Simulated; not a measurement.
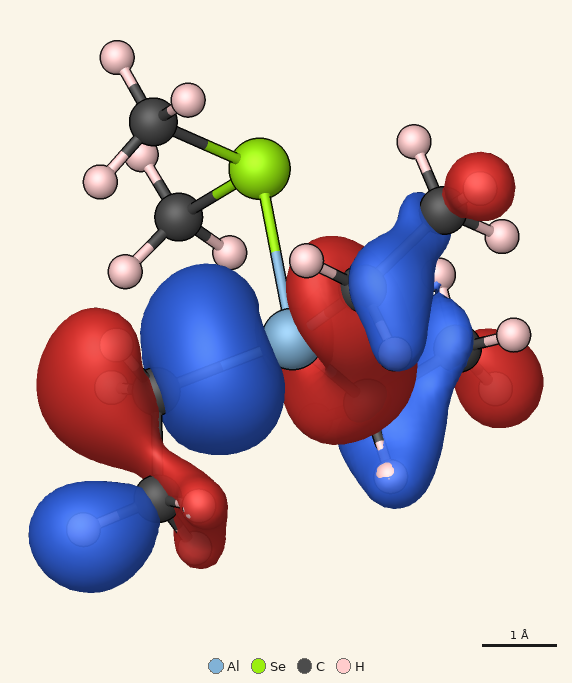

*C8H21AlSe. The HOMO−1 at ±0.08 Å⁻³ᐟ² (red and blue are the two phases), seen at a tilt.*

Geometry: PBE-D4/def2-SVP.

Method: RKS PBE0-D4/def2-TZVP.

```xyz
31

Al   -0.0802    0.0902   -0.5913
Se    0.0088   -0.0320    2.0484
C     1.5397    1.1583    2.3319
C     0.9507   -1.7418    2.2157
H     2.3439    0.9099    1.6154
H     1.8910    1.0727    3.3767
H     1.1758    2.1848    2.1395
H     1.7811   -1.7856    1.4870
H     1.3185   -1.8648    3.2510
H     0.2100   -2.5291    1.9821
C     1.8484   -0.1024   -1.1150
C     2.0119   -0.2754   -2.6381
H     2.3191   -0.9725   -0.6000
H     2.4310    0.7884   -0.7841
H     3.0723   -0.3824   -2.9592
H     1.4749   -1.1748   -3.0098
H     1.5990    0.5918   -3.1979
C    -0.8635    1.9260   -0.7690
C    -2.0615    2.2932    0.1226
H    -1.1548    2.0400   -1.8408
H    -0.0447    2.6707   -0.6304
H    -2.4539    3.3173   -0.0666
H    -2.9135    1.5937   -0.0163
H    -1.8065    2.2522    1.2060
C    -1.2189   -1.5302   -0.8931
C    -2.5657   -1.6080   -0.1566
H    -0.6065   -2.4353   -0.6691
H    -1.3964   -1.5927   -1.9930
H    -3.1385   -2.5363   -0.3774
H    -2.4444   -1.5704    0.9497
H    -3.2273   -0.7553   -0.4185
```

What is the character of this orbital?

Answer. It lies mainly on C11 (about 35 %), Al1 (about 15 %), C25 (about 10 %) and C18 (about 5 %). Its energy is −6.40 eV.

Timing: the PBE0-D4/def2-TZVP single point behind this (31 atoms in its input) took 63 s of wall time on 4 threads of AMD EPYC. Command: `dft run in.yaml --threads 4 --pin off --events-out ev --progress --plain --max-ram 6963MiB`. The host was shared, so the time is rough. The program was a development build.
